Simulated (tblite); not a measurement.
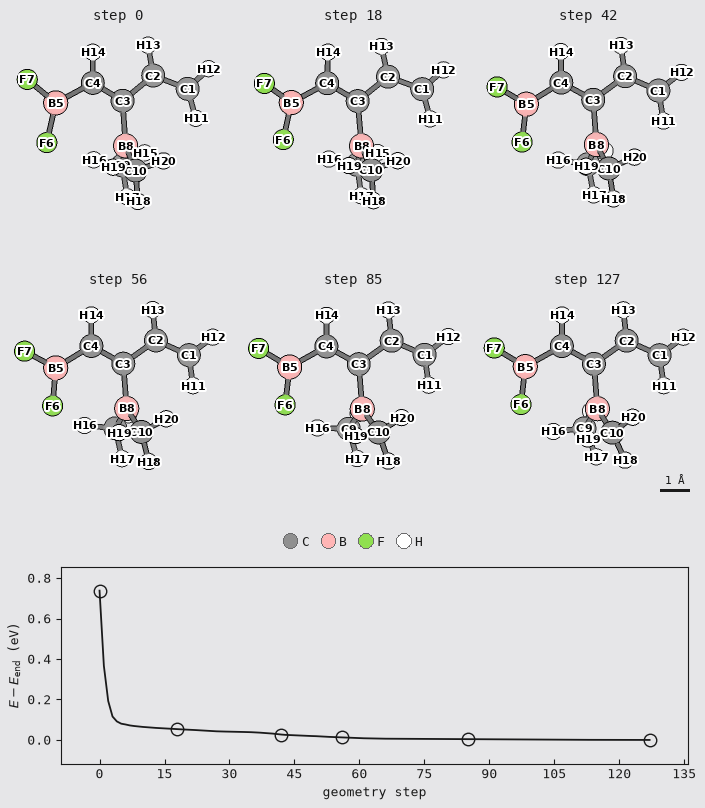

Frames of a relaxation of C$_{6}$H$_{10}$B$_{2}$F$_{2}$, marked on the history of the run. A ball-and-stick model, seen at a tilt.

Level of theory: tblite 0.8.0, GFN2-xTB geometry optimisation, gas phase. 

Q: Describe the path.

A: After 127 geometry steps the energy has fallen by 0.738 eV. H15 moves most after the best rigid fit: 0.87 Å. By element the largest moves are H 0.87 Å, F 0.56 Å, C 0.30 Å, B 0.29 Å. Among the contacts that change: B5–F6 1.442 → 1.330 Å, C4–B5 1.590 → 1.529 Å, C2–C3 1.502 → 1.454 Å, C9–H15 1.120 → 1.088 Å. Among the angles between lasting bonds that change: F6–B5–F7 118.8° → 112.9°, B8–C10–H20 109.3° → 113.7°, B8–C9–H15 109.2° → 113.4°. Among other motions, groups turn about B8–C10 by about 30°, B8–C9 by about 20°. The run took 1.8 s on 1 thread of Arm Neoverse N1 (shared host). From step 0 to 18: F7 moves most (0.17 Å), energy −0.684 eV. From step 18 to 42: H atoms move most (0.26 Å), energy −0.027 eV. From step 42 to 56: H atoms move most (0.24 Å), energy −0.014 eV. From step 56 to 85: H15 moves most (0.19 Å), energy −0.009 eV. From step 85 to 127: H20 moves most (0.19 Å), energy −0.004 eV.

```
step  E − E(0), eV
   0        0.0000
   1       -0.3715
   2       -0.5452
   3       -0.6220
   4       -0.6462
   5       -0.6574
   6       -0.6613
   7       -0.6660
   8       -0.6689
   9       -0.6713
  10       -0.6734
  16       -0.6817
  22       -0.6887
  28       -0.6959
  35       -0.6994
  41       -0.7087
  47       -0.7168
  53       -0.7226
  59       -0.7284
  65       -0.7314
  72       -0.7322
  78       -0.7331
  84       -0.7340
  90       -0.7346
  96       -0.7351
 102       -0.7361
 109       -0.7369
 115       -0.7373
 121       -0.7376
 127       -0.7377
```
